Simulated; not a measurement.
# Run report: CH$_{6}$OSn, molecular dynamics (part 1 of 3)

CH$_{6}$OSn, computed with RKS PBE0/def2-SVP.

It belongs to a series of runs on one base structure; here: dynamics from the start. Figures and captions count atoms from 1; the log counts them from 0 in places.

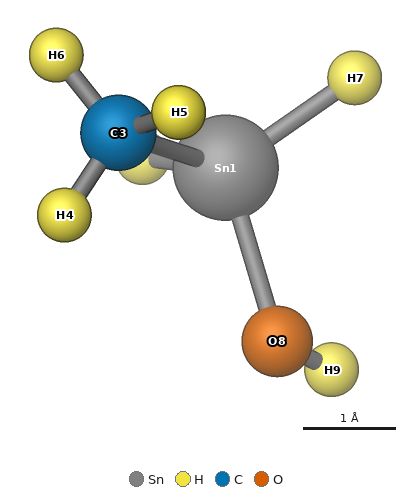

Fig. 1: The starting structure (ball-and-stick view, seen at a tilt; atoms are numbered from 1 in the order of the input). Sticks mark near contacts.

The input
```yaml
crystal:
  periodic: [false, false, false]
  atoms:
    - { symbol: Sn, position_ang: [0.065781, 0.013326, 0.121628] }
    - { symbol: H, position_ang: [0.068601, -0.006303, 1.843938] }
    - { symbol: C, position_ang: [2.031042, 0.003095, -0.717208] }
    - { symbol: H, position_ang: [2.425459, -1.02194, -0.668126] }
    - { symbol: H, position_ang: [1.991614, 0.322716, -1.768002] }
    - { symbol: H, position_ang: [2.696474, 0.676454, -0.15844] }
    - { symbol: H, position_ang: [-0.91624, 1.304674, -0.454953] }
    - { symbol: O, position_ang: [-0.701744, -1.709751, -0.529491] }
    - { symbol: H, position_ang: [-1.623587, -1.826872, -0.275645] }
basis:
  gaussian: { orbitals: def2-SVP }
hamiltonian:
  xc: pbe0
md:
  timestep: 0.25
  n_steps: 300
  ensemble: nvt_langevin
  temperature: 400.0
  initial_velocities: maxwell_boltzmann
  seed: 406356
  friction: 0.05
```

Run on 1 thread of Arm Neoverse V1, 24 GiB of memory available, shared host.

Launched with:
```bash
dft run input.yaml --threads 1 --pin off --max-ram 2048MiB --backend cpu --events-out ev --progress --plain --runs-dir out
```

What the program printed
```
Engine: dft, aarch64-unknown-linux-gnu
Functional definition: PBE0
  parameter a = 0.25
  parameter kappa = 0.804
  parameter beta = 0.06672455060314922
  exchange = (1 - a)*pbe_x(kappa = kappa, mu = beta*pi^2/3) + a*exact_x
  correlation = pbe_c(beta = beta)
999 factors; integrals over basis functions are off by at most 3.8e-4 eV
mean field evaluation 1: about -8998.7039 eV, gradient 6.3e1 eV
mean field evaluation 2: about -8979.5228 eV, gradient 1.1e2 eV
mean field evaluation 4: about -9006.9470 eV, gradient 6.5e0 eV
mean field evaluation 8: about -9007.0683 eV, gradient 3.4e-2 eV
mean field -9007.06831716 eV, -331.0036554454 hartree, gradient 4.1e-5 eV, S^2 0.000000; 0 other end points of the search recorded, 0 dependent functions left out
the calculation of the forces begins
reference -9007.06834700 eV, -331.0036565419 hartree; 21, 21 occupied and 63, 63 virtual orbitals, 999 factors
md step     0: t =     0.00 fs  T =   355.6 K  F+E_penalty+E_count = -9007.06831716 eV  E_kin = 0.413632 eV  (24 SCF iters)
these checks for a lower state are left out or cut short: starts, cluster_reference, orbital_swaps, neighbouring_geometries, increment
999 factors; integrals over basis functions are off by at most 3.8e-4 eV
mean field evaluation 16: about -9007.0451 eV, gradient 1.0e-3 eV
mean field -9007.06651963 eV, -331.0035893874 hartree, gradient 2.7e-5 eV, S^2 0.000000; 0 other end points of the search recorded, 0 dependent functions left out
the calculation of the forces begins
reference -9007.06654944 eV, -331.0035904829 hartree; 21, 21 occupied and 63, 63 virtual orbitals, 999 factors
md step     1: t =     0.25 fs  T =   368.8 K  F+E_penalty+E_count = -9007.06651963 eV  E_kin = 0.428984 eV  (28 SCF iters)
[... from here on the SCF iterations and repeated set-up lines of each step are left out, up to the last step ...]
md step     2: t =     0.50 fs  T =   379.8 K  F+E_penalty+E_count = -9007.06135591 eV  E_kin = 0.441795 eV  (30 SCF iters)
md step     3: t =     0.75 fs  T =   320.2 K  F+E_penalty+E_count = -9007.05384774 eV  E_kin = 0.372520 eV  (24 SCF iters)
md step     4: t =     1.00 fs  T =   313.3 K  F+E_penalty+E_count = -9007.04476703 eV  E_kin = 0.364464 eV  (23 SCF iters)
md step     5: t =     1.25 fs  T =   307.2 K  F+E_penalty+E_count = -9007.03468651 eV  E_kin = 0.357433 eV  (23 SCF iters)
md step     6: t =     1.50 fs  T =   341.1 K  F+E_penalty+E_count = -9007.02414133 eV  E_kin = 0.396833 eV  (23 SCF iters)
md step     7: t =     1.75 fs  T =   336.6 K  F+E_penalty+E_count = -9007.01357468 eV  E_kin = 0.391615 eV  (23 SCF iters)
md step     8: t =     2.00 fs  T =   348.9 K  F+E_penalty+E_count = -9007.00331839 eV  E_kin = 0.405853 eV  (23 SCF iters)
md step     9: t =     2.25 fs  T =   353.5 K  F+E_penalty+E_count = -9006.99386209 eV  E_kin = 0.411289 eV  (23 SCF iters)
md step    10: t =     2.50 fs  T =   326.0 K  F+E_penalty+E_count = -9006.98534944 eV  E_kin = 0.379291 eV  (23 SCF iters)
md step    11: t =     2.75 fs  T =   338.9 K  F+E_penalty+E_count = -9006.97774463 eV  E_kin = 0.394241 eV  (22 SCF iters)
md step    12: t =     3.00 fs  T =   326.9 K  F+E_penalty+E_count = -9006.97183787 eV  E_kin = 0.380340 eV  (23 SCF iters)
md step    13: t =     3.25 fs  T =   348.0 K  F+E_penalty+E_count = -9006.96678049 eV  E_kin = 0.404871 eV  (23 SCF iters)
md step    14: t =     3.50 fs  T =   347.3 K  F+E_penalty+E_count = -9006.96219562 eV  E_kin = 0.403985 eV  (23 SCF iters)
md step    15: t =     3.75 fs  T =   326.2 K  F+E_penalty+E_count = -9006.95792734 eV  E_kin = 0.379466 eV  (23 SCF iters)
md step    16: t =     4.00 fs  T =   372.9 K  F+E_penalty+E_count = -9006.95335335 eV  E_kin = 0.433818 eV  (23 SCF iters)
md step    17: t =     4.25 fs  T =   363.1 K  F+E_penalty+E_count = -9006.94774416 eV  E_kin = 0.422357 eV  (23 SCF iters)
md step    18: t =     4.50 fs  T =   322.4 K  F+E_penalty+E_count = -9006.93975643 eV  E_kin = 0.375091 eV  (23 SCF iters)
md step    19: t =     4.75 fs  T =   292.5 K  F+E_penalty+E_count = -9006.93078196 eV  E_kin = 0.340307 eV  (23 SCF iters)
md step    20: t =     5.00 fs  T =   258.7 K  F+E_penalty+E_count = -9006.92329028 eV  E_kin = 0.300997 eV  (25 SCF iters)
md step    21: t =     5.25 fs  T =   259.8 K  F+E_penalty+E_count = -9006.91721624 eV  E_kin = 0.302213 eV  (23 SCF iters)
md step    22: t =     5.50 fs  T =   235.3 K  F+E_penalty+E_count = -9006.91157357 eV  E_kin = 0.273752 eV  (23 SCF iters)
md step    23: t =     5.75 fs  T =   214.2 K  F+E_penalty+E_count = -9006.90679914 eV  E_kin = 0.249163 eV  (23 SCF iters)
md step    24: t =     6.00 fs  T =   209.0 K  F+E_penalty+E_count = -9006.90403484 eV  E_kin = 0.243110 eV  (23 SCF iters)
md step    25: t =     6.25 fs  T =   214.2 K  F+E_penalty+E_count = -9006.90183813 eV  E_kin = 0.249222 eV  (23 SCF iters)
md step    26: t =     6.50 fs  T =   195.0 K  F+E_penalty+E_count = -9006.89947588 eV  E_kin = 0.226877 eV  (23 SCF iters)
md step    27: t =     6.75 fs  T =   210.0 K  F+E_penalty+E_count = -9006.89720827 eV  E_kin = 0.244267 eV  (23 SCF iters)
md step    28: t =     7.00 fs  T =   238.7 K  F+E_penalty+E_count = -9006.89427039 eV  E_kin = 0.277680 eV  (23 SCF iters)
md step    29: t =     7.25 fs  T =   267.5 K  F+E_penalty+E_count = -9006.89045833 eV  E_kin = 0.311250 eV  (23 SCF iters)
md step    30: t =     7.50 fs  T =   249.2 K  F+E_penalty+E_count = -9006.88511624 eV  E_kin = 0.289885 eV  (23 SCF iters)
md step    31: t =     7.75 fs  T =   269.9 K  F+E_penalty+E_count = -9006.87763604 eV  E_kin = 0.314006 eV  (29 SCF iters)
md step    32: t =     8.00 fs  T =   264.1 K  F+E_penalty+E_count = -9006.86820234 eV  E_kin = 0.307197 eV  (29 SCF iters)
md step    33: t =     8.25 fs  T =   244.2 K  F+E_penalty+E_count = -9006.85751316 eV  E_kin = 0.284078 eV  (23 SCF iters)
md step    34: t =     8.50 fs  T =   232.2 K  F+E_penalty+E_count = -9006.84687347 eV  E_kin = 0.270186 eV  (23 SCF iters)
md step    35: t =     8.75 fs  T =   226.9 K  F+E_penalty+E_count = -9006.83660890 eV  E_kin = 0.263948 eV  (23 SCF iters)
md step    36: t =     9.00 fs  T =   216.9 K  F+E_penalty+E_count = -9006.82764890 eV  E_kin = 0.252273 eV  (23 SCF iters)
md step    37: t =     9.25 fs  T =   254.8 K  F+E_penalty+E_count = -9006.81987853 eV  E_kin = 0.296370 eV  (22 SCF iters)
md step    38: t =     9.50 fs  T =   260.9 K  F+E_penalty+E_count = -9006.81462416 eV  E_kin = 0.303508 eV  (22 SCF iters)
md step    39: t =     9.75 fs  T =   283.3 K  F+E_penalty+E_count = -9006.81188723 eV  E_kin = 0.329582 eV  (22 SCF iters)
md step    40: t =    10.00 fs  T =   287.8 K  F+E_penalty+E_count = -9006.80974838 eV  E_kin = 0.334816 eV  (22 SCF iters)
md step    41: t =    10.25 fs  T =   271.5 K  F+E_penalty+E_count = -9006.80851618 eV  E_kin = 0.315892 eV  (23 SCF iters)
md step    42: t =    10.50 fs  T =   266.5 K  F+E_penalty+E_count = -9006.80758862 eV  E_kin = 0.310034 eV  (25 SCF iters)
md step    43: t =    10.75 fs  T =   252.7 K  F+E_penalty+E_count = -9006.80602624 eV  E_kin = 0.293989 eV  (29 SCF iters)
md step    44: t =    11.00 fs  T =   285.6 K  F+E_penalty+E_count = -9006.80344755 eV  E_kin = 0.332223 eV  (29 SCF iters)
md step    45: t =    11.25 fs  T =   284.3 K  F+E_penalty+E_count = -9006.80034645 eV  E_kin = 0.330754 eV  (29 SCF iters)
md step    46: t =    11.50 fs  T =   278.6 K  F+E_penalty+E_count = -9006.79760376 eV  E_kin = 0.324076 eV  (29 SCF iters)
md step    47: t =    11.75 fs  T =   214.4 K  F+E_penalty+E_count = -9006.79461126 eV  E_kin = 0.249454 eV  (29 SCF iters)
md step    48: t =    12.00 fs  T =   198.3 K  F+E_penalty+E_count = -9006.79146816 eV  E_kin = 0.230663 eV  (23 SCF iters)
md step    49: t =    12.25 fs  T =   177.9 K  F+E_penalty+E_count = -9006.78858034 eV  E_kin = 0.206923 eV  (23 SCF iters)
md step    50: t =    12.50 fs  T =   175.1 K  F+E_penalty+E_count = -9006.78579993 eV  E_kin = 0.203748 eV  (23 SCF iters)
md step    51: t =    12.75 fs  T =   184.1 K  F+E_penalty+E_count = -9006.78330593 eV  E_kin = 0.214214 eV  (23 SCF iters)
md step    52: t =    13.00 fs  T =   152.9 K  F+E_penalty+E_count = -9006.78090786 eV  E_kin = 0.177833 eV  (23 SCF iters)
md step    53: t =    13.25 fs  T =   170.0 K  F+E_penalty+E_count = -9006.78014081 eV  E_kin = 0.197804 eV  (23 SCF iters)
md step    54: t =    13.50 fs  T =   196.6 K  F+E_penalty+E_count = -9006.78046736 eV  E_kin = 0.228726 eV  (23 SCF iters)
md step    55: t =    13.75 fs  T =   195.0 K  F+E_penalty+E_count = -9006.78223708 eV  E_kin = 0.226862 eV  (23 SCF iters)
md step    56: t =    14.00 fs  T =   179.9 K  F+E_penalty+E_count = -9006.78700786 eV  E_kin = 0.209263 eV  (23 SCF iters)
md step    57: t =    14.25 fs  T =   190.6 K  F+E_penalty+E_count = -9006.79403346 eV  E_kin = 0.221738 eV  (23 SCF iters)
md step    58: t =    14.50 fs  T =   173.2 K  F+E_penalty+E_count = -9006.80253340 eV  E_kin = 0.201440 eV  (23 SCF iters)
md step    59: t =    14.75 fs  T =   199.6 K  F+E_penalty+E_count = -9006.81204309 eV  E_kin = 0.232172 eV  (23 SCF iters)
md step    60: t =    15.00 fs  T =   207.6 K  F+E_penalty+E_count = -9006.82119164 eV  E_kin = 0.241550 eV  (23 SCF iters)
md step    61: t =    15.25 fs  T =   209.8 K  F+E_penalty+E_count = -9006.82923714 eV  E_kin = 0.244060 eV  (23 SCF iters)
md step    62: t =    15.50 fs  T =   200.9 K  F+E_penalty+E_count = -9006.83758133 eV  E_kin = 0.233751 eV  (23 SCF iters)
md step    63: t =    15.75 fs  T =   208.9 K  F+E_penalty+E_count = -9006.84567131 eV  E_kin = 0.243046 eV  (25 SCF iters)
md step    64: t =    16.00 fs  T =   204.3 K  F+E_penalty+E_count = -9006.85234446 eV  E_kin = 0.237705 eV  (23 SCF iters)
md step    65: t =    16.25 fs  T =   211.8 K  F+E_penalty+E_count = -9006.85734048 eV  E_kin = 0.246448 eV  (29 SCF iters)
md step    66: t =    16.50 fs  T =   208.7 K  F+E_penalty+E_count = -9006.86173603 eV  E_kin = 0.242801 eV  (29 SCF iters)
md step    67: t =    16.75 fs  T =   227.8 K  F+E_penalty+E_count = -9006.86612767 eV  E_kin = 0.264998 eV  (29 SCF iters)
md step    68: t =    17.00 fs  T =   246.4 K  F+E_penalty+E_count = -9006.86820474 eV  E_kin = 0.286667 eV  (29 SCF iters)
md step    69: t =    17.25 fs  T =   265.9 K  F+E_penalty+E_count = -9006.86695791 eV  E_kin = 0.309343 eV  (29 SCF iters)
md step    70: t =    17.50 fs  T =   257.1 K  F+E_penalty+E_count = -9006.86306326 eV  E_kin = 0.299103 eV  (29 SCF iters)
md step    71: t =    17.75 fs  T =   231.5 K  F+E_penalty+E_count = -9006.85619766 eV  E_kin = 0.269337 eV  (29 SCF iters)
md step    72: t =    18.00 fs  T =   216.3 K  F+E_penalty+E_count = -9006.84859349 eV  E_kin = 0.251688 eV  (29 SCF iters)
md step    73: t =    18.25 fs  T =   223.0 K  F+E_penalty+E_count = -9006.84208827 eV  E_kin = 0.259399 eV  (29 SCF iters)
md step    74: t =    18.50 fs  T =   257.1 K  F+E_penalty+E_count = -9006.83745516 eV  E_kin = 0.299059 eV  (29 SCF iters)
md step    75: t =    18.75 fs  T =   239.2 K  F+E_penalty+E_count = -9006.83497159 eV  E_kin = 0.278234 eV  (30 SCF iters)
md step    76: t =    19.00 fs  T =   240.6 K  F+E_penalty+E_count = -9006.83528482 eV  E_kin = 0.279912 eV  (29 SCF iters)
md step    77: t =    19.25 fs  T =   244.9 K  F+E_penalty+E_count = -9006.83697792 eV  E_kin = 0.284951 eV  (30 SCF iters)
md step    78: t =    19.50 fs  T =   307.3 K  F+E_penalty+E_count = -9006.83708871 eV  E_kin = 0.357461 eV  (30 SCF iters)
md step    79: t =    19.75 fs  T =   289.8 K  F+E_penalty+E_count = -9006.83533197 eV  E_kin = 0.337153 eV  (31 SCF iters)
md step    80: t =    20.00 fs  T =   266.1 K  F+E_penalty+E_count = -9006.83234106 eV  E_kin = 0.309557 eV  (31 SCF iters)
md step    81: t =    20.25 fs  T =   258.9 K  F+E_penalty+E_count = -9006.82969503 eV  E_kin = 0.301196 eV  (25 SCF iters)
md step    82: t =    20.50 fs  T =   279.1 K  F+E_penalty+E_count = -9006.82671006 eV  E_kin = 0.324659 eV  (31 SCF iters)
md step    83: t =    20.75 fs  T =   273.4 K  F+E_penalty+E_count = -9006.82263681 eV  E_kin = 0.318108 eV  (31 SCF iters)
md step    84: t =    21.00 fs  T =   288.9 K  F+E_penalty+E_count = -9006.81797991 eV  E_kin = 0.336109 eV  (31 SCF iters)
md step    85: t =    21.25 fs  T =   245.6 K  F+E_penalty+E_count = -9006.81229881 eV  E_kin = 0.285688 eV  (23 SCF iters)
md step    86: t =    21.50 fs  T =   279.3 K  F+E_penalty+E_count = -9006.80704219 eV  E_kin = 0.324901 eV  (23 SCF iters)
md step    87: t =    21.75 fs  T =   288.4 K  F+E_penalty+E_count = -9006.80075879 eV  E_kin = 0.335547 eV  (23 SCF iters)
md step    88: t =    22.00 fs  T =   269.0 K  F+E_penalty+E_count = -9006.79479730 eV  E_kin = 0.312953 eV  (23 SCF iters)
md step    89: t =    22.25 fs  T =   243.9 K  F+E_penalty+E_count = -9006.78959393 eV  E_kin = 0.283724 eV  (23 SCF iters)
md step    90: t =    22.50 fs  T =   246.6 K  F+E_penalty+E_count = -9006.78486372 eV  E_kin = 0.286907 eV  (23 SCF iters)
md step    91: t =    22.75 fs  T =   256.6 K  F+E_penalty+E_count = -9006.78182544 eV  E_kin = 0.298527 eV  (23 SCF iters)
md step    92: t =    23.00 fs  T =   264.8 K  F+E_penalty+E_count = -9006.77876738 eV  E_kin = 0.308006 eV  (23 SCF iters)
md step    93: t =    23.25 fs  T =   295.1 K  F+E_penalty+E_count = -9006.77538799 eV  E_kin = 0.343291 eV  (23 SCF iters)
md step    94: t =    23.50 fs  T =   306.2 K  F+E_penalty+E_count = -9006.77367798 eV  E_kin = 0.356175 eV  (23 SCF iters)
md step    95: t =    23.75 fs  T =   297.6 K  F+E_penalty+E_count = -9006.77404547 eV  E_kin = 0.346208 eV  (23 SCF iters)
md step    96: t =    24.00 fs  T =   305.5 K  F+E_penalty+E_count = -9006.77320799 eV  E_kin = 0.355445 eV  (23 SCF iters)
md step    97: t =    24.25 fs  T =   311.8 K  F+E_penalty+E_count = -9006.76999580 eV  E_kin = 0.362766 eV  (23 SCF iters)
md step    98: t =    24.50 fs  T =   277.2 K  F+E_penalty+E_count = -9006.76591228 eV  E_kin = 0.322485 eV  (23 SCF iters)
md step    99: t =    24.75 fs  T =   317.0 K  F+E_penalty+E_count = -9006.76216182 eV  E_kin = 0.368771 eV  (23 SCF iters)
md step   100: t =    25.00 fs  T =   328.5 K  F+E_penalty+E_count = -9006.75753828 eV  E_kin = 0.382144 eV  (23 SCF iters)
md step   101: t =    25.25 fs  T =   384.4 K  F+E_penalty+E_count = -9006.75111335 eV  E_kin = 0.447156 eV  (23 SCF iters)
md step   102: t =    25.50 fs  T =   350.5 K  F+E_penalty+E_count = -9006.74428706 eV  E_kin = 0.407726 eV  (25 SCF iters)
md step   103: t =    25.75 fs  T =   364.1 K  F+E_penalty+E_count = -9006.73740653 eV  E_kin = 0.423597 eV  (23 SCF iters)
md step   104: t =    26.00 fs  T =   391.2 K  F+E_penalty+E_count = -9006.73091845 eV  E_kin = 0.455098 eV  (23 SCF iters)
md step   105: t =    26.25 fs  T =   429.9 K  F+E_penalty+E_count = -9006.72384029 eV  E_kin = 0.500111 eV  (31 SCF iters)
md step   106: t =    26.50 fs  T =   415.6 K  F+E_penalty+E_count = -9006.71443099 eV  E_kin = 0.483520 eV  (31 SCF iters)
md step   107: t =    26.75 fs  T =   372.3 K  F+E_penalty+E_count = -9006.70389901 eV  E_kin = 0.433144 eV  (31 SCF iters)
md step   108: t =    27.00 fs  T =   348.1 K  F+E_penalty+E_count = -9006.69387630 eV  E_kin = 0.404937 eV  (31 SCF iters)
md step   109: t =    27.25 fs  T =   303.9 K  F+E_penalty+E_count = -9006.68558136 eV  E_kin = 0.353543 eV  (23 SCF iters)
md step   110: t =    27.50 fs  T =   308.5 K  F+E_penalty+E_count = -9006.67861964 eV  E_kin = 0.358929 eV  (23 SCF iters)
md step   111: t =    27.75 fs  T =   300.2 K  F+E_penalty+E_count = -9006.67441016 eV  E_kin = 0.349223 eV  (23 SCF iters)
md step   112: t =    28.00 fs  T =   261.6 K  F+E_penalty+E_count = -9006.67306875 eV  E_kin = 0.304383 eV  (23 SCF iters)
md step   113: t =    28.25 fs  T =   261.3 K  F+E_penalty+E_count = -9006.67567264 eV  E_kin = 0.303987 eV  (23 SCF iters)
md step   114: t =    28.50 fs  T =   257.2 K  F+E_penalty+E_count = -9006.68507485 eV  E_kin = 0.299201 eV  (23 SCF iters)
md step   115: t =    28.75 fs  T =   277.5 K  F+E_penalty+E_count = -9006.69853947 eV  E_kin = 0.322877 eV  (31 SCF iters)
md step   116: t =    29.00 fs  T =   319.5 K  F+E_penalty+E_count = -9006.71283021 eV  E_kin = 0.371695 eV  (31 SCF iters)
md step   117: t =    29.25 fs  T =   338.7 K  F+E_penalty+E_count = -9006.72631270 eV  E_kin = 0.393968 eV  (31 SCF iters)
md step   118: t =    29.50 fs  T =   355.5 K  F+E_penalty+E_count = -9006.73712862 eV  E_kin = 0.413558 eV  (31 SCF iters)
md step   119: t =    29.75 fs  T =   378.7 K  F+E_penalty+E_count = -9006.74388898 eV  E_kin = 0.440600 eV  (31 SCF iters)
md step   120: t =    30.00 fs  T =   370.0 K  F+E_penalty+E_count = -9006.74644226 eV  E_kin = 0.430424 eV  (31 SCF iters)
md step   121: t =    30.25 fs  T =   335.9 K  F+E_penalty+E_count = -9006.74558913 eV  E_kin = 0.390750 eV  (25 SCF iters)
md step   122: t =    30.50 fs  T =   327.7 K  F+E_penalty+E_count = -9006.74385867 eV  E_kin = 0.381182 eV  (31 SCF iters)
md step   123: t =    30.75 fs  T =   347.8 K  F+E_penalty+E_count = -9006.74158475 eV  E_kin = 0.404565 eV  (31 SCF iters)
md step   124: t =    31.00 fs  T =   347.7 K  F+E_penalty+E_count = -9006.73906805 eV  E_kin = 0.404539 eV  (30 SCF iters)
md step   125: t =    31.25 fs  T =   330.8 K  F+E_penalty+E_count = -9006.73839407 eV  E_kin = 0.384827 eV  (30 SCF iters)
md step   126: t =    31.50 fs  T =   359.9 K  F+E_penalty+E_count = -9006.74074829 eV  E_kin = 0.418671 eV  (24 SCF iters)
md step   127: t =    31.75 fs  T =   363.0 K  F+E_penalty+E_count = -9006.74506354 eV  E_kin = 0.422345 eV  (24 SCF iters)
md step   128: t =    32.00 fs  T =   368.0 K  F+E_penalty+E_count = -9006.75308199 eV  E_kin = 0.428055 eV  (23 SCF iters)
md step   129: t =    32.25 fs  T =   362.5 K  F+E_penalty+E_count = -9006.76305790 eV  E_kin = 0.421715 eV  (24 SCF iters)
md step   130: t =    32.50 fs  T =   350.9 K  F+E_penalty+E_count = -9006.77059898 eV  E_kin = 0.408212 eV  (24 SCF iters)
md step   131: t =    32.75 fs  T =   354.5 K  F+E_penalty+E_count = -9006.77589514 eV  E_kin = 0.412391 eV  (24 SCF iters)
md step   132: t =    33.00 fs  T =   348.1 K  F+E_penalty+E_count = -9006.77990008 eV  E_kin = 0.404918 eV  (24 SCF iters)
md step   133: t =    33.25 fs  T =   394.9 K  F+E_penalty+E_count = -9006.78322193 eV  E_kin = 0.459361 eV  (31 SCF iters)
md step   134: t =    33.50 fs  T =   401.2 K  F+E_penalty+E_count = -9006.78753279 eV  E_kin = 0.466719 eV  (31 SCF iters)
md step   135: t =    33.75 fs  T =   434.5 K  F+E_penalty+E_count = -9006.79140238 eV  E_kin = 0.505454 eV  (31 SCF iters)
md step   136: t =    34.00 fs  T =   439.6 K  F+E_penalty+E_count = -9006.79439389 eV  E_kin = 0.511413 eV  (31 SCF iters)
md step   137: t =    34.25 fs  T =   466.7 K  F+E_penalty+E_count = -9006.79673024 eV  E_kin = 0.542946 eV  (31 SCF iters)
md step   138: t =    34.50 fs  T =   466.7 K  F+E_penalty+E_count = -9006.79497633 eV  E_kin = 0.542976 eV  (31 SCF iters)
md step   139: t =    34.75 fs  T =   499.1 K  F+E_penalty+E_count = -9006.78924210 eV  E_kin = 0.580567 eV  (25 SCF iters)
md step   140: t =    35.00 fs  T =   485.8 K  F+E_penalty+E_count = -9006.78299378 eV  E_kin = 0.565098 eV  (29 SCF iters)
md step   141: t =    35.25 fs  T =   485.8 K  F+E_penalty+E_count = -9006.77856679 eV  E_kin = 0.565154 eV  (29 SCF iters)
md step   142: t =    35.50 fs  T =   538.3 K  F+E_penalty+E_count = -9006.77582044 eV  E_kin = 0.626265 eV  (29 SCF iters)
md step   143: t =    35.75 fs  T =   503.2 K  F+E_penalty+E_count = -9006.77380819 eV  E_kin = 0.585353 eV  (29 SCF iters)
md step   144: t =    36.00 fs  T =   513.4 K  F+E_penalty+E_count = -9006.77270800 eV  E_kin = 0.597215 eV  (28 SCF iters)
md step   145: t =    36.25 fs  T =   506.9 K  F+E_penalty+E_count = -9006.77387140 eV  E_kin = 0.589686 eV  (29 SCF iters)
md step   146: t =    36.50 fs  T =   516.7 K  F+E_penalty+E_count = -9006.77969793 eV  E_kin = 0.601102 eV  (30 SCF iters)
md step   147: t =    36.75 fs  T =   504.3 K  F+E_penalty+E_count = -9006.78826980 eV  E_kin = 0.586722 eV  (29 SCF iters)
md step   148: t =    37.00 fs  T =   500.3 K  F+E_penalty+E_count = -9006.79869723 eV  E_kin = 0.582032 eV  (29 SCF iters)
```

Timing: the PBE0/def2-SVP dynamics run behind this (9 atoms in its input) took 19 min (wall time) on one thread of Arm Neoverse V1. The machine was shared, so the time is rough. The program was a development build.
